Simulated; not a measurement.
## Geometry relaxation of CO$_{2}$

The run: geometry relaxation of CO$_{2}$, SMILES O=C=O. Method and program: PBE0/def2-SVP, RKS.

The geometry comes from this level: PBE0-D4/def2-TZVP. Figures and captions count atoms from 1; the log counts them from 0 in places.

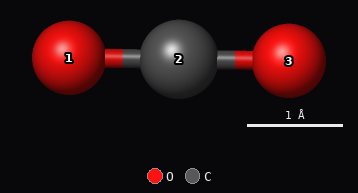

Figure 1. The input geometry (ball-and-stick view, seen at a tilt; atoms are numbered from 1 in the order of the input). Bond lengths as drawn: C–O 1.16 Å.

### Summary

- outcome: converged
- total energy: −188.243491 hartree
- basis functions: 42
- largest force: 0.003 eV/Å
- SCF solution under orbital rotations: stable
- dipole moment: 0.00 D
- hardware: 1 thread of Arm Neoverse V1, 24 GiB of memory available, shared host
- wall time: 1.7 s
- peak memory: 0.084 GiB

### The input
```yaml
basis:
  gaussian: {orbitals: def2-SVP}
crystal:
  periodic: [false, false, false]
  atoms:
    - symbol: O
      position_ang: [0.371620, -1.091900, 0.088230]
    - symbol: C
      position_ang: [0.000120, 0.000050, 0.000070]
    - symbol: O
      position_ang: [-0.371750, 1.091850, -0.088290]
hamiltonian: {xc: pbe0}
relax: {}
```

Command:
```bash
dft run job.yaml --threads 1 --pin off --max-ram 3480MiB --events-out events.jsonl --progress --plain --runs-dir runs
```

### Log
```
The last accepted step is kept in runs//last_step.txt (removed where the run ends without a failure and the disk answers)
Functional definition: PBE0
  name "PBE0"
  parameter a = 0.25
  parameter kappa = 0.804
  parameter beta = 0.06672455060314922
  exchange = (1 - a)*pbe_x(kappa = kappa, mu = beta*pi^2/3) + a*exact_x
  correlation = pbe_c(beta = beta)
437 factors; integrals over basis functions are off by at most 3.7e-4 eV
mean field evaluation 1: about -5119.4711 eV, gradient 4.2e1 eV
mean field evaluation 2: about -5115.6424 eV, gradient 6.4e1 eV
mean field evaluation 4: about -5122.3629 eV, gradient 4.3e-1 eV
mean field evaluation 8: about -5122.3656 eV, gradient 5.4e-3 eV
mean field -5122.36557516 eV, -188.2434628231 hartree, gradient 2.6e-5 eV, S^2 0.000000; 0 other end points of the search recorded, 0 dependent functions left out
the calculation of the forces begins
reference -5122.36558408 eV, -188.2434631510 hartree; 11, 11 occupied and 31, 31 virtual orbitals, 437 factors
relax step   1: F+E_penalty+E_count = -5122.36557516 eV  Δ(F+E_penalty+E_count) = +0.000e0 eV  max|allowed force component| = 2.829e-1 eV/Å  Δτ_max = 0.0000 Å  (23 SCF iters, accepted)
these checks for a lower state are left out or cut short: starts, cluster_reference, orbital_swaps, neighbouring_geometries, increment
437 factors; integrals over basis functions are off by at most 3.7e-4 eV
mean field evaluation 16: about -5122.3663 eV, gradient 2.3e-5 eV
mean field -5122.36632495 eV, -188.2434903773 hartree, gradient 2.8e-5 eV, S^2 0.000000; 0 other end points of the search recorded, 0 dependent functions left out
the calculation of the forces begins
reference -5122.36633389 eV, -188.2434907058 hartree; 11, 11 occupied and 31, 31 virtual orbitals, 437 factors
relax step   2: F+E_penalty+E_count = -5122.36632495 eV  Δ(F+E_penalty+E_count) = -7.498e-4 eV  max|allowed force component| = 2.187e-3 eV/Å  Δτ_max = 0.0025 Å  (24 SCF iters, accepted)
437 factors; integrals over basis functions are off by at most 3.7e-4 eV
mean field evaluation 32: about -5122.3663 eV, gradient 2.8e-5 eV
mean field -5122.36632495 eV, -188.2434903773 hartree, gradient 2.8e-5 eV, S^2 0.000000; 1 other end points of the search recorded, 0 dependent functions left out
the calculation of the forces begins
reference -5122.36633389 eV, -188.2434907058 hartree; 11, 11 occupied and 31, 31 virtual orbitals, 437 factors
Total energy: -5122.36633389 eV, -188.2434907058 hartree
Atom 0 at     0.372434    -1.094257     0.088426 Å, force     0.001631    -0.001116     0.000721 eV/Å
Atom 1 at     0.000100     0.000040     0.000059 Å, force    -0.002187    -0.000925    -0.001186 eV/Å
Atom 2 at    -0.372544     1.094217    -0.088475 Å, force     0.000556     0.002041     0.000465 eV/Å
Dipole moment:     0.000087     0.000035     0.000047 e Å
```

### Trajectory as extended XYZ (Å, eV, eV/Å), 2 frames, from step=1 to step=2
```
3
Properties=species:S:1:pos:R:3:forces:R:3 step=1 energy=-5122.36557
O     0.3716   -1.0919    0.0882    0.0972  -0.2811   0.0235
C     0.0001    0.0001    0.0001   -0.0024  -0.0017  -0.0013
O    -0.3718    1.0918   -0.0883   -0.0948   0.2829  -0.0221
3
Properties=species:S:1:pos:R:3:forces:R:3 step=2 energy=-5122.36632
O     0.3724   -1.0943    0.0884    0.0016  -0.0011   0.0007
C     0.0001    0.0000    0.0001   -0.0022  -0.0009  -0.0012
O    -0.3725    1.0942   -0.0885    0.0006   0.0020   0.0005
```

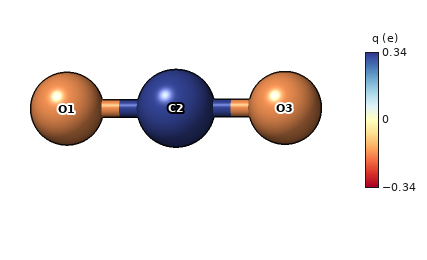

Figure 2. Mulliken charges, as the colour of each atom (ball-and-stick view, seen on its broad side; atoms are numbered from 1 in the order of the input). By element: O −0.16 and C +0.32 e.
